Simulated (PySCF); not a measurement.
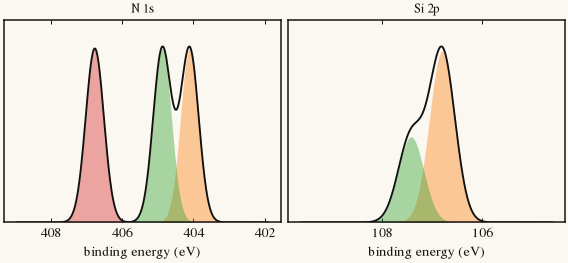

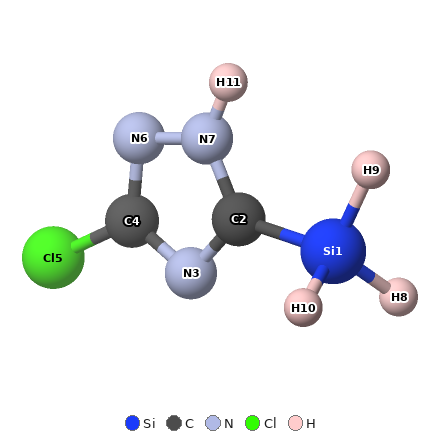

Simulated XPS of C₂H₄ClN₃Si, SMILES [SiH3]c1nc(Cl)n[nH]1. Vertical core-electron binding energies by ΔSCF (PBE, pcX-2 on the ionised atom, pcseg-1 elsewhere, spin-free X2C; PySCF, at a PBE0-D3(BJ)/def2-SVP geometry (no frequency check)), gas phase, against the vacuum level. One atom of each kind was ionised; within a panel, areas follow the number of like atoms and 2j + 1 (2p levels are split by first-order spin-orbit coupling, an approximation), each panel is scaled alone, Gaussians of 0.6 eV full width. Only the regions named are shown.

> Which atoms give which peak?

```tsv
level	atoms	binding energy (eV)
N 1s	N7	406.8
N 1s	N6	404.9
N 1s	N3	404.1
Si 2p1/2	Si1	107.4
Si 2p3/2	Si1	106.8
```

> How large is the chemical shift across the N 1s region?

2.7 eV, from N3 at 404.1 eV to N7 at 406.8 eV.

The PySCF run behind this (11 atoms in its input) took 39 s of wall time on one thread of Arm Neoverse V1, with a peak memory of 0.58 GiB. The host was shared with other jobs.
